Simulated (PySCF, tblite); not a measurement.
**C₅H₁₀BFGe: geometry, infrared bands and NMR shifts**

What infrared bands and NMR shifts should C₅H₁₀BFGe (`CC=C=[CH][GeH2][CH2]BF`) show?

Programs: tblite 0.8.0 and PySCF 2.14.0, with density-fitted response routines of our own. Each step states its level of theory. These are calculated values for one molecule in the gas phase, unless marked as measured. Atoms are numbered from 0 throughout.

## 1. Starting geometry

18 atoms, charge 0, multiplicity 1; geometry from: force field or distance geometry start.

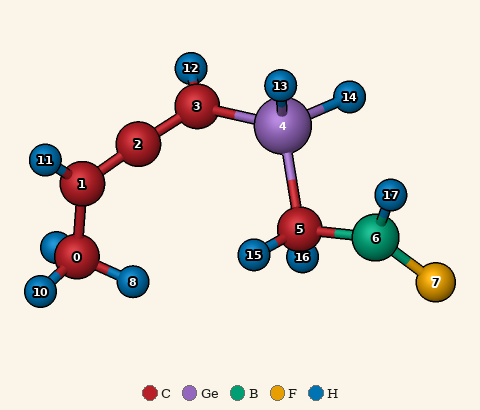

As it starts; carbon red, germanium purple, boron teal, fluorine amber, hydrogen blue, atoms numbered; sticks join atoms by distance.

## 2. Optimising the geometry with GFN2-xTB

The job: settings as JSON, then the geometry in Å.

```
{"job": {"kind": "relax", "xc": "GFN2-xTB", "basis": "xTB"}, "charge": 0, "multiplicity": 1}
C      2.720600     1.066200     0.036700
C      2.355900    -0.148300     0.787300
C      1.512300    -0.941100     0.213900
C      0.622600    -1.703200    -0.389200
Ge    -1.194700    -1.246200    -0.064400
C     -1.538400     0.653700    -0.184800
B     -3.091900     0.876500    -0.024100
F     -3.906500     1.573100    -1.000100
H      1.807100     1.480100    -0.460000
H      3.436300     0.760900    -0.737000
H      3.140400     1.803200     0.718800
H      2.712900    -0.447400     1.743400
H      0.992100    -2.498800    -0.953200
H     -1.672900    -1.761300     1.292600
H     -2.043700    -1.919100    -1.164900
H     -0.966900     1.227400     0.588900
H     -1.202800     0.995700    -1.200200
H     -3.691200     0.235000     0.784700
```

Launch:

```console
$ OMP_NUM_THREADS=1 python probes_run.py task.json out
```

One launch serves the whole session: the jobs run in the order shown.

Log:

```text
step      E/eV     max force
  0    -642.97206    3.323
  1    -643.29675    2.653
  2    -643.32588    3.953
  3    -643.46615    0.663
  4    -643.49518    0.392
  5    -643.54333    0.671
  6    -643.56446    0.519
  7    -643.59029    0.379
  8    -643.60106    0.289
  9    -643.61177    0.305
 10    -643.61966    0.265
 11    -643.62755    0.281
 12    -643.63406    0.256
 13    -643.63999    0.165
 14    -643.64536    0.198
 15    -643.65078    0.252
 16    -643.65743    0.348
 17    -643.66532    0.307
 18    -643.67291    0.263
 19    -643.68031    0.250
 20    -643.68831    0.205
 21    -643.69608    0.242
 22    -643.70199    0.211
 23    -643.70574    0.140
 24    -643.70864    0.153
 25    -643.71205    0.202
 26    -643.71583    0.188
 27    -643.71906    0.146
 28    -643.72180    0.141
 29    -643.72505    0.216
 30    -643.72941    0.233
 31    -643.73405    0.200
 32    -643.73753    0.128
 33    -643.73953    0.113
 34    -643.74094    0.159
 35    -643.74239    0.094
 36    -643.74426    0.074
 37    -643.74518    0.100
 38    -643.74676    0.135
 39    -643.74798    0.114
 40    -643.74914    0.063
 41    -643.75000    0.067
 42    -643.75095    0.079
 43    -643.75207    0.079
 44    -643.75333    0.080
 45    -643.75475    0.106
 46    -643.75661    0.112
 47    -643.75922    0.161
 48    -643.76249    0.158
 49    -643.76575    0.098
 50    -643.76779    0.213
 51    -643.76837    0.308
 52    -643.77108    0.131
 53    -643.77316    0.131
 54    -643.77611    0.157
 55    -643.77780    0.122
 56    -643.77918    0.103
 57    -643.78041    0.079
 58    -643.78185    0.065
 59    -643.78307    0.065
 60    -643.78393    0.065
 61    -643.78456    0.068
 62    -643.78490    0.048
 63    -643.78528    0.037
 64    -643.78571    0.045
 65    -643.78603    0.040
 66    -643.78631    0.043
 67    -643.78660    0.037
 68    -643.78691    0.037
 69    -643.78722    0.043
 70    -643.78750    0.041
 71    -643.78779    0.051
 72    -643.78813    0.061
 73    -643.78867    0.061
 74    -643.78932    0.063
 75    -643.79001    0.057
 76    -643.79056    0.045
 77    -643.79095    0.051
 78    -643.79129    0.047
 79    -643.79164    0.038
 80    -643.79189    0.045
 81    -643.79213    0.041
 82    -643.79231    0.039
 83    -643.79267    0.041
 84    -643.79301    0.052
 85    -643.79347    0.053
 86    -643.79377    0.043
 87    -643.79399    0.042
 88    -643.79421    0.040
 89    -643.79452    0.058
 90    -643.79486    0.056
 91    -643.79512    0.041
 92    -643.79530    0.050
 93    -643.79550    0.052
 94    -643.79578    0.055
 95    -643.79632    0.042
 96    -643.79644    0.024
 97    -643.79655    0.022
 98    -643.79665    0.026
 99    -643.79679    0.033
100    -643.79692    0.023
101    -643.79702    0.023
102    -643.79710    0.021
103    -643.79720    0.032
104    -643.79732    0.037
105    -643.79744    0.025
106    -643.79753    0.025
107    -643.79759    0.028
108    -643.79767    0.031
109    -643.79779    0.036
110    -643.79800    0.034
111    -643.79813    0.026
112    -643.79821    0.020
113    -643.79829    0.024
114    -643.79840    0.024
115    -643.79855    0.026
116    -643.79866    0.024
117    -643.79875    0.024
118    -643.79882    0.019
119    -643.79891    0.017
120    -643.79898    0.015
121    -643.79903    0.017
122    -643.79907    0.017
123    -643.79913    0.016
124    -643.79921    0.021
125    -643.79931    0.021
126    -643.79939    0.020
127    -643.79947    0.023
128    -643.79959    0.025
129    -643.79978    0.037
130    -643.80004    0.042
131    -643.80030    0.033
132    -643.80053    0.035
133    -643.80078    0.035
134    -643.80110    0.044
135    -643.80152    0.046
136    -643.80188    0.045
137    -643.80214    0.041
138    -643.80228    0.049
139    -643.80250    0.031
140    -643.80270    0.026
141    -643.80289    0.029
142    -643.80305    0.033
143    -643.80326    0.035
144    -643.80351    0.039
145    -643.80382    0.038
146    -643.80408    0.042
147    -643.80439    0.044
148    -643.80477    0.044
149    -643.80506    0.043
150    -643.80531    0.050
151    -643.80549    0.048
152    -643.80585    0.047
153    -643.80616    0.041
154    -643.80663    0.037
155    -643.80687    0.031
156    -643.80702    0.027
157    -643.80710    0.027
158    -643.80720    0.024
159    -643.80729    0.024
160    -643.80736    0.016
161    -643.80740    0.020
162    -643.80745    0.018
163    -643.80749    0.015
164    -643.80754    0.017
165    -643.80756    0.014
166    -643.80761    0.011
167    -643.80764    0.012
168    -643.80768    0.012
169    -643.80771    0.012
170    -643.80775    0.012
171    -643.80779    0.019
172    -643.80784    0.023
173    -643.80791    0.022
174    -643.80797    0.017
175    -643.80802    0.012
176    -643.80805    0.013
177    -643.80807    0.015
178    -643.80811    0.017
179    -643.80815    0.016
180    -643.80820    0.013
181    -643.80822    0.012
182    -643.80824    0.013
183    -643.80826    0.010
```

Along the way: (not every step is listed)

```csv
step,energy from step 0 (eV),largest force (eV/Å)
0,0.0000,3.3234
1,-0.3247,2.6532
2,-0.3538,3.9533
3,-0.4941,0.6631
4,-0.5231,0.3917
5,-0.5713,0.6709
6,-0.5924,0.5187
7,-0.6182,0.3789
8,-0.6290,0.2893
25,-0.7400,0.2016
42,-0.7789,0.0794
59,-0.8110,0.0653
76,-0.8185,0.0452
93,-0.8234,0.0517
110,-0.8259,0.0338
127,-0.8274,0.0227
144,-0.8314,0.0385
161,-0.8353,0.0197
178,-0.8361,0.0167
179,-0.8361,0.0163
180,-0.8361,0.0130
181,-0.8362,0.0115
182,-0.8362,0.0134
183,-0.8362,0.0096
```

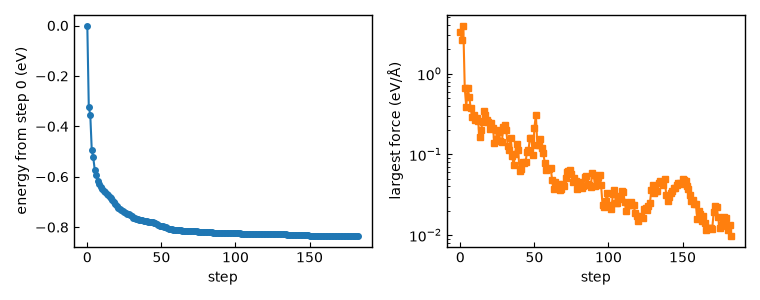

Energy and largest force along the relaxation.

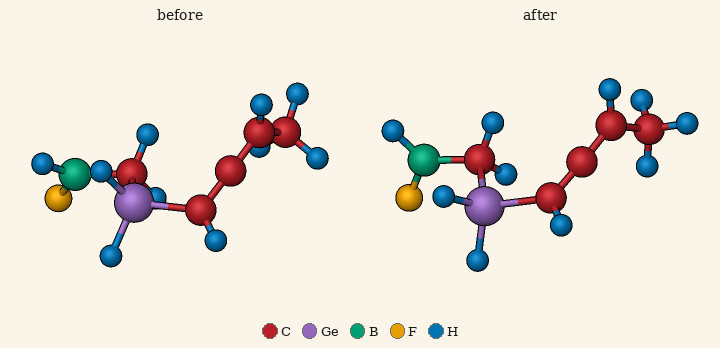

Before and after, at one scale.

Close pairs (by a distance rule), those that changed most:

```csv
bond,before (Å),after (Å),change (Å)
B6–F7,1.450,1.323,-0.127
C3–Ge4,1.902,1.964,+0.062
Ge4–C5,1.934,1.993,+0.058
C3–H12,1.043,1.082,+0.039
Ge4–H14,1.544,1.510,-0.034
C5–H16,1.123,1.090,-0.033
C0–H8,1.119,1.087,-0.032
C5–H15,1.120,1.088,-0.032
```

The end geometry stands in the next job.

## 3. Harmonic vibrations with GFN2-xTB

The job: settings as JSON, then the geometry in Å.

```
{"job": {"kind": "ir", "xc": "GFN2-xTB", "basis": "xTB"}, "charge": 0, "multiplicity": 1}
C      2.946649     1.061127    -0.147103
C      2.262433     0.026557     0.696041
C      1.443574    -0.868424     0.233854
C      0.570288    -1.705592    -0.234360
Ge    -1.350342    -1.310596    -0.338516
C     -1.632074     0.621441     0.060183
B     -3.156402     0.858053     0.206132
F     -3.882222     0.991312    -0.891583
H      2.624338     0.988894    -1.182835
H      4.027621     0.929124    -0.102187
H      2.714934     2.057874     0.228109
H      2.506818     0.036167     1.751132
H      0.883965    -2.680157    -0.585406
H     -2.107026    -2.205066     0.618588
H     -1.864969    -1.671037    -1.711572
H     -1.052380     0.854061     0.951236
H     -1.196886     1.154970    -0.785028
H     -3.747081     0.867608     1.221658
```

Log:

```text
mode    cm-1     km/mol
  1      22.8      1.39
  2      36.7      0.14
  3      42.3      0.53
  4      64.1      0.82
  5     120.1      0.70
  6     139.4      0.40
  7     166.3      1.66
  8     195.9      2.55
  9     209.3      0.36
 10     372.2     24.51
 11     384.6      6.10
 12     403.2     41.19
 13     520.5     11.56
 14     531.1     24.61
 15     563.1      2.65
 16     583.6      1.06
 17     654.9    123.50
 18     682.5    236.02
 19     737.3     82.95
 20     777.0     50.48
 21     843.6     73.65
 22     850.7    224.60
 23     929.6     43.74
 24     933.3     19.62
 25    1027.9      8.75
 26    1028.7     10.11
 27    1040.0     42.91
 28    1065.3      4.80
 29    1085.1    237.66
 30    1115.0      7.54
 31    1184.4      3.52
 32    1268.2    442.99
 33    1385.2     45.69
 34    1395.9      3.01
 35    1431.8     12.14
 36    1478.3      3.78
 37    1487.8      1.67
 38    1900.0    335.29
 39    1959.6    519.68
 40    2055.6    188.74
 41    2604.5    163.63
 42    2972.4     25.26
 43    2993.5     26.28
 44    2995.2     22.74
 45    3002.1     34.09
 46    3009.2     42.61
 47    3026.2     11.66
 48    3047.0     36.26
```

The strongest bands and the atoms that carry them (share of the mass-weighted mode):

```csv
cm⁻¹,km/mol,atoms
682,236.0,"H13 47 %, H14 19 %, C3 12 %"
851,224.6,"H14 40 %, H13 38 %"
1085,237.7,"H15 32 %, C5 21 %, H17 13 %, B6 12 %"
1268,443.0,"B6 66 %, F7 17 %"
1900,335.3,"H13 66 %, H14 33 %"
1960,519.7,"H14 66 %, H13 32 %"
2056,188.7,"C2 67 %, C1 18 %, C3 14 %"
2604,163.6,H17 92 %
```

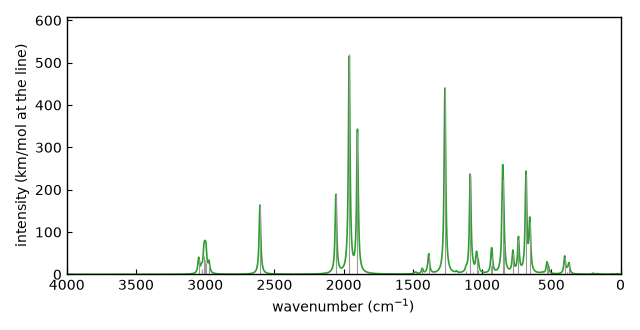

The infrared spectrum from these modes, unscaled. Lines are broadened to a width of 14 cm⁻¹ (Lorentzian).

## 4. Shielding tensors: PBE0/pcSseg-1

Settings changed since step 3:

```diff
@@ -1,2 +1,2 @@
-{"job": {"kind": "ir", "xc": "GFN2-xTB", "basis": "xTB"}, "charge": 0, "multiplicity": 1}
+{"job": {"kind": "nmr", "xc": "PBE0", "basis": "pcSseg-1"}, "charge": 0, "multiplicity": 1}
 C      2.946649     1.061127    -0.147103
```

Level: GIAO PBE0/pcSseg-1 NMR shielding, non-relativistic, gas phase.

Log:

```text
coarse grid: 68520 points
cycle   1  E = -2397.2457263271  dE =  9.163e-02  |g| = 1.021e+00  |ddm| = 4.012e+00
cycle   2  E = -2397.1871900500  dE =  5.854e-02  |g| = 1.154e+00  |ddm| = 1.303e+00
cycle   3  E = -2397.3543897714  dE = -1.672e-01  |g| = 1.338e-01  |ddm| = 8.545e-01
cycle   4  E = -2397.3566379304  dE = -2.248e-03  |g| = 6.519e-02  |ddm| = 1.263e-01
cycle   5  E = -2397.3573850927  dE = -7.472e-04  |g| = 1.136e-02  |ddm| = 4.876e-02
cycle   6  E = -2397.3574131100  dE = -2.802e-05  |g| = 4.873e-03  |ddm| = 1.183e-02
cycle   7  E = -2397.3574186962  dE = -5.586e-06  |g| = 9.888e-04  |ddm| = 5.190e-03
final grid: 145616 points
cycle   8  E = -2397.3573588081  dE =  2.561e-07  |g| = 1.493e-03  |ddm| = 2.887e-03
cycle   9  E = -2397.3573576843  dE =  1.124e-06  |g| = 2.581e-03  |ddm| = 3.661e-03
cycle  10  E = -2397.3573593763  dE = -1.692e-06  |g| = 2.137e-04  |ddm| = 2.250e-03
cycle  11  E = -2397.3573593875  dE = -1.120e-08  |g| = 4.118e-05  |ddm| = 1.943e-04
cycle  12  E = -2397.3573593879  dE = -3.615e-10  |g| = 6.267e-06  |ddm| = 3.906e-05
converged SCF energy = -2397.3573593879

GIAO shielding tensors (ppm)
atom      isotropic    diamagn.    paramagn.     s11        s22        s33       span
  0 C      169.584     248.844     -79.260    161.922    163.231    183.599     21.677
  1 C       99.482     263.103    -163.622     13.504    121.141    163.800    150.295
  2 C      -33.918     262.957    -296.876    -78.809    -47.471     24.525    103.334
  3 C      106.122     266.417    -160.294     29.579    121.091    167.697    138.119
  4 Ge    1496.120    2756.100   -1259.980   1405.495   1498.988   1583.878    178.383
  5 C      176.259     258.541     -82.282    149.577    179.880    199.318     49.741
  6 B       45.356     189.359    -144.003    -22.163     68.333     89.898    112.062
  7 F      181.489     464.372    -282.883     -7.205     65.263    486.408    493.612
  8 H       30.054      31.445      -1.391     26.237     29.759     34.166      7.929
  9 H       29.798      27.138       2.660     25.305     27.319     36.770     11.465
 10 H       29.943      30.545      -0.601     25.755     28.040     36.035     10.280
 11 H       26.566      32.133      -5.567     23.522     27.720     28.456      4.934
 12 H       26.511      30.135      -3.624     22.513     26.785     30.234      7.720
 13 H       27.316      29.821      -2.506     20.859     22.329     38.759     17.899
 14 H       27.431      30.132      -2.701     20.752     22.513     39.029     18.276
 15 H       30.451      35.037      -4.586     25.615     29.140     36.598     10.983
 16 H       30.847      34.563      -3.716     26.599     28.708     37.233     10.634
 17 H       26.132      28.056      -1.924     23.540     24.559     30.297      6.757
```

Run time: 44 s. Hardware: 1 thread of Arm Neoverse V2, shared host; peak memory 0.87 GiB.

The references, computed at this level on geometries of the same kind, shield at (ppm): ¹H TMS 31.72, ¹³C TMS 186.9, ¹⁹F CFCl3 170.9, ¹¹B BF3·OEt2 100.1, ⁷³Ge GeMe4 1331. Their shielding less the atom's gives the shift. The references are single molecules in the gas phase, so shifts against H2O, NH3, PH3, H3PO4 or CFCl3 are not on the usual liquid scales and can be off by tens of ppm. Atoms listed in one row are averaged.

```csv
atoms,environment,σ (ppm),δ (ppm)
C2,central carbon of an allene,-33.9,220.8
C1,terminal carbon of a cumulated C=C=C unit,99.5,87.4
C3,terminal carbon of a cumulated C=C=C unit,106.1,80.8
C0,allylic methyl carbon,169.6,17.3
C5,sp3 CH2 bonded to B and Ge,176.3,10.7
H17,"hydrogen on a boron bonded to C, F",26.13,5.59
H12,hydrogen on a terminal carbon of a cumulated C=C=C unit,26.51,5.21
H11,hydrogen on a terminal carbon of a cumulated C=C=C unit,26.57,5.15
"H13, H14",hydrogen on a germanium bonded to 2 C,27.37,4.34
"H8, H9, H10",hydrogen on an allylic methyl carbon,29.93,1.79
"H15, H16",hydrogen on an sp3 CH2 bonded to B and Ge,30.65,1.07
Ge4,"germanium bonded to 2 C, 2 H",1496,-165
B6,"boron bonded to C, F, H",45.4,54.7
F7,fluorine bonded to B,181.5,-10.5
```

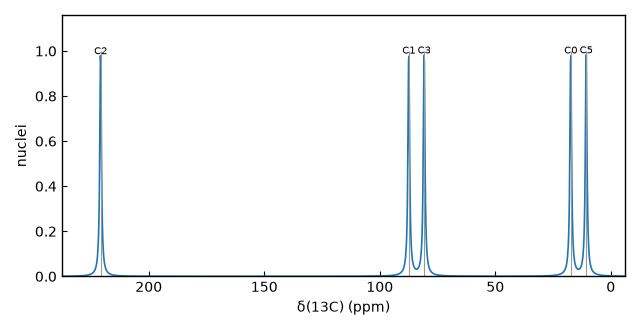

¹³C lines at the computed shifts, without couplings. Lines are broadened to a width of 0.84 ppm (Lorentzian).

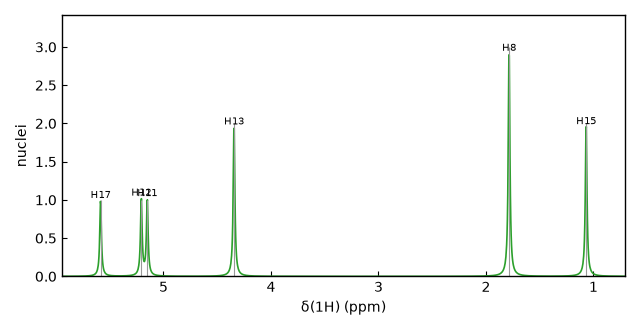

¹H lines at the computed shifts, without couplings. Lines are broadened to a width of 0.02 ppm (Lorentzian).

The run also stored atomic charges by several schemes (e):

```csv
atoms,Mulliken,IAO,Hirshfeld,ESP fit
C0,-0.22,-0.41,-0.11,-0.32
C1,-0.29,-0.20,-0.06,-0.01
C2,0.05,0.03,0.00,-0.11
C3,-0.47,-0.44,-0.16,-0.36
Ge4,0.45,0.68,0.36,0.51
C5,-0.68,-0.67,-0.23,-0.59
B6,0.55,0.40,0.21,0.54
F7,-0.29,-0.31,-0.14,-0.28
```

ESP fit charges:

C0 -0.32; C1 -0.01; C2 -0.11; C3 -0.36; Ge4 0.51; C5 -0.59; B6 0.54; F7 -0.28; H8 0.13; H9 0.10; H10 0.10; H11 0.11; H12 0.19; H13 -0.11; H14 -0.10; H15 0.14; H16 0.18; H17 -0.14

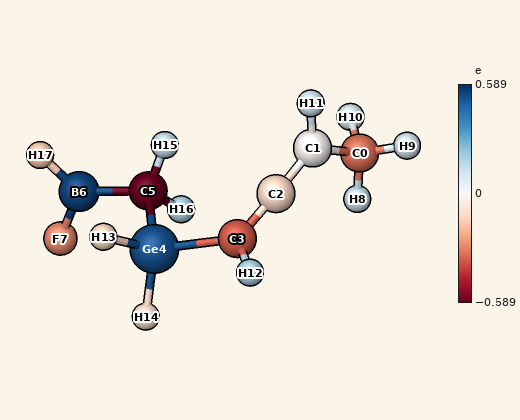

ESP fit charges, as colours on the atoms.

Mayer bond orders: C0–C1 1.06, C1–C2 1.89, C2–C3 1.92, C3–Ge4 0.86, Ge4–C5 0.94, C5–B6 0.99, B6–F7 1.13.

## 5. What came out

| quantity | value |
| --- | --- |
| strongest single infrared mode (GFN2-xTB) | 1960 cm⁻¹, 520 km/mol |
| zero-point energy (GFN2-xTB) | 80.5 kcal/mol |
| ¹³C shifts against TMS (PBE0/pcSseg-1) | 220.8, 87.4, 80.8, 17.3, 10.7 ppm |
| ¹H shifts against TMS (PBE0/pcSseg-1, means over atoms taken as alike) | 5.59, 5.21, 5.15, 4.34, 1.79, 1.07 ppm |
| ⁷³Ge shifts against GeMe4 (PBE0/pcSseg-1) | -165 ppm |
| ¹¹B shifts against BF3·OEt2 (PBE0/pcSseg-1) | 54.7 ppm |
| ¹⁹F shifts against CFCl3 (PBE0/pcSseg-1) | -10.5 ppm |

What this shows: The optimisation took 183 steps and gained 0.836 eV; among the close pairs (by a distance rule), B6–F7 changed most, from 1.450 to 1.323 Å. All 48 modes are real, so the xTB geometry is a minimum. The strongest single mode, at 1960 cm⁻¹, moves mainly H14. GFN2-xTB is a fitted tight-binding method: band positions and strengths are rough. Its intensities can rank the bands wrongly. The most deshielded carbon is C2 (central carbon of an allene), at 220.8 ppm: the central sp carbon of an allene is among the most deshielded carbons of hydrocarbons. At PBE0/pcSseg-1: The largest span, 494 ppm, is at F7, where the paramagnetic term is -283 ppm. Spin-orbit coupling is left out, which matters for shieldings and couplings at and beside the heavy atoms.
